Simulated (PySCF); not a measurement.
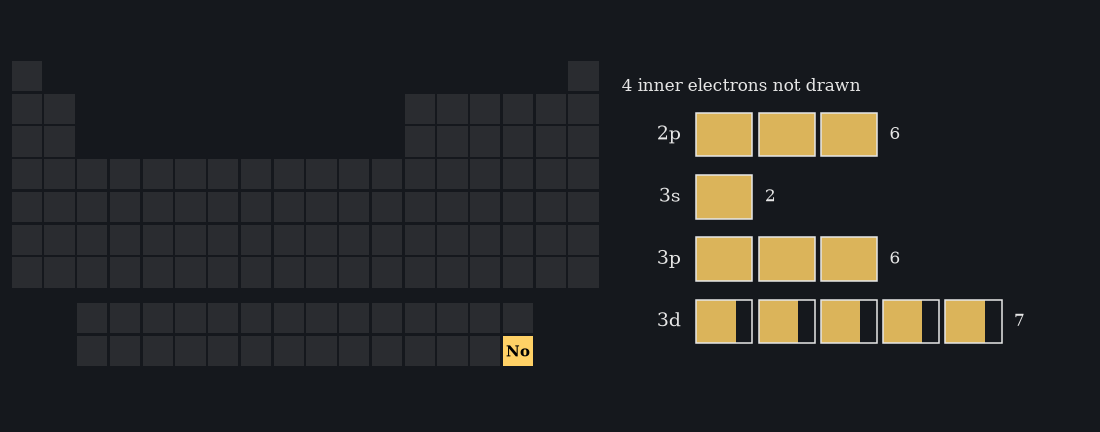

**Figure 1.** Left, the place of nobelium in the periodic table; right, the outer shells of the nominal configuration: a box for each of the 2l + 1 orbitals, shaded by the share of the shell that is filled, with the electron count at the right.

**Atomic calculation for No⁷⁷⁺**

System: No⁷⁷⁺, configuration 1s2 2s2 2p6 3s2 3p6 3d7, multiplicity 4.
Method: unrestricted r2SCAN, even-tempered 16s13p7d4f3g, spin-free X2C-1e, Gaussian nucleus (PySCF).

Summary:

- outcome: converged
- total energy: −30099.6716 hartree
- ⟨S²⟩: 3.750
- ⟨L²⟩: 12.00
- SCF iterations: 4
- hardware: 1 CPU thread, shared host
- CPU time: 7 s (integrals apart)

The input:
```python
from pyscf import gto, scf, dft, mp, cc
mol = gto.M(atom="No 0 0 0", charge=77, spin=3, symmetry="D2h",
            basis=gto.etbs([(0, 16, 27, 2.5), (1, 13, 35, 2.5), (2, 7, 35, 2.5), (3, 4, 130, 2.7), (4, 3, 200, 2.7)]),
            nucmod="G")
mf = dft.UKS(mol, xc="R2SCAN").sfx2c1e()
mf.irrep_nelec = {'Ag': (5, 4), 'B1g': (1, 1), 'B2g': (1, 0), 'B3g': (1, 0), 'B1u': (2, 2), 'B2u': (2, 2), 'B3u': (2, 2)}
mf.kernel()
```

The script is an equivalent of what the driver set up; the driver started from orbitals of its own, so the log can be shorter than this script's would be, and it computed the properties (radii, ⟨L²⟩, response) afterwards. It held the occupations shell by shell, which the script's counts by irreducible representation don't always enforce.

Log (extracts):
```
damping factor = 0
level_shift factor = 0
DIIS = <class 'pyscf.scf.diis.CDIIS'>
diis_start_cycle = 1
diis_space = 10
diis_damp = 0
SCF conv_tol = 1e-09
SCF conv_tol_grad = None
number electrons alpha = 14  beta = 11
XC functionals = R2SCAN
    J. W. Furness, A. D. Kaplan, J. Ning, J. P. Perdew, and J. Sun.,  J. Phys. Chem. Lett. 11, 8208-8215 (2020)
    J. W. Furness, A. D. Kaplan, J. Ning, J. P. Perdew, and J. Sun.,  J. Phys. Chem. Lett. 11, 9248-9248 (2020)
    J. W. Furness, A. D. Kaplan, J. Ning, J. P. Perdew, and J. Sun.,  J. Phys. Chem. Lett. 11, 8208-8215 (2020)
    J. W. Furness, A. D. Kaplan, J. Ning, J. P. Perdew, and J. Sun.,  J. Phys. Chem. Lett. 11, 9248-9248 (2020)
cycle= 1 E= -30099.6715840636  delta_E= -0.0229  |g|= 0.0572  |ddm|= 0.011
cycle= 2 E= -30099.671585099  delta_E= -1.04e-06  |g|= 0.00124  |ddm|= 0.000104
cycle= 3 E= -30099.6715851  delta_E= -1.06e-09  |g|= 6.11e-05  |ddm|= 3.76e-06
cycle= 4 E= -30099.6715851  delta_E= -1.82e-11  |g|= 2.82e-06  |ddm|= 3.57e-07
converged SCF energy = -30099.6715851  <S^2> = 3.750031  2S+1 = 4.0000155
```

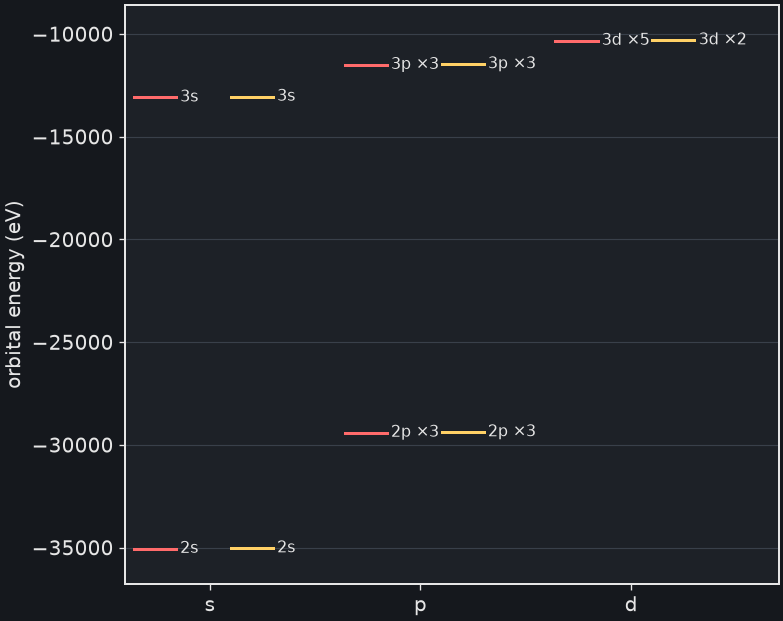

**Figure 2.** Orbital energies of the mean field, from the top down to −35.05 keV, by angular momentum, α spin at the left of each column and β at the right; ×n counts the orbitals under one label. The highest filled orbital is 3d β at −10.30 keV, the lowest empty one d β at −10.27 keV.
